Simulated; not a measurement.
# SiBr2 (SMILES Br[Si]Br): the energy, rung by rung

SiBr2: 3 atoms, total charge 0, spin state singlet. SMILES: `Br[Si]Br`. The shape is that of a PBE0-D4/def2-TZVP optimisation.

```xyz
3

Br    0.9751    1.3421    0.6709
Si   -0.7700    0.3857   -0.3764
Br   -0.2160   -1.7926   -0.3078
```

Each level gives the energy change with the Si2–Br3 bond stretched from 2.249 to 4.947 Å (eV). The values are calculated.

```json
{"level": "HF/def2-SVPD (restricted)", "kind": "Hartree–Fock", "program": "unnamed code", "value (eV)": "4.20", "CPU time (all runs)": "7.9 s"}
{"level": "SVWN5/def2-SVPD (restricted)", "kind": "LDA", "program": "unnamed code", "value (eV)": "3.67", "CPU time (all runs)": "23 s"}
{"level": "BLYP/def2-SVPD (restricted)", "kind": "GGA", "program": "unnamed code", "value (eV)": "2.93", "CPU time (all runs)": "43 s"}
{"level": "PBE/def2-SVPD (restricted)", "kind": "GGA", "program": "unnamed code", "value (eV)": "3.30", "CPU time (all runs)": "44 s"}
{"level": "r2SCAN/def2-SVPD (restricted)", "kind": "meta-GGA", "program": "unnamed code", "value (eV)": "3.58", "CPU time (all runs)": "1.8 min"}
{"level": "CAM-B3LYP/def2-SVPD (restricted)", "kind": "range-separated hybrid", "program": "unnamed code", "value (eV)": "4.03", "CPU time (all runs)": "29 s"}
{"level": "B2PLYP/def2-SVPD (restricted)", "kind": "double hybrid", "program": "unnamed code", "value (eV)": "3.57", "CPU time (all runs)": "42 s"}
{"level": "RPA@PBE0/def2-SVPD (restricted)", "kind": "RPA", "program": "unnamed code", "value (eV)": "3.37", "CPU time (all runs)": "85 s"}
{"level": "CCSD(T)/def2-SVPD (restricted)", "kind": "coupled cluster or CI", "program": "unnamed code", "value (eV)": "2.57", "CPU time (all runs)": "52 s"}
```

All-electron rows without a relativistic Hamiltonian named are non-relativistic. The first shape isn't each level's own minimum. The values span 2.57 to 4.20 eV. The coupled-cluster rows rest on a doubtful reference here (large T1 or Brueckner and Hartree–Fock orbitals at odds), and rows may lie in different states. In the correlated wave-function rows the outer d shell of Br is correlated, in sets not made for it. Times are those of the runs behind each value, whatever else they computed, on shared processors: orders of magnitude only.

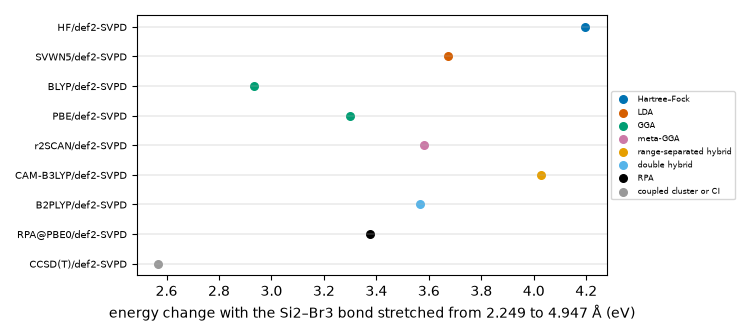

The values of the table, level by level.

Hardware for the timed run behind this: one thread of Arm Neoverse V2. The host was shared with other jobs. The program was a development build.
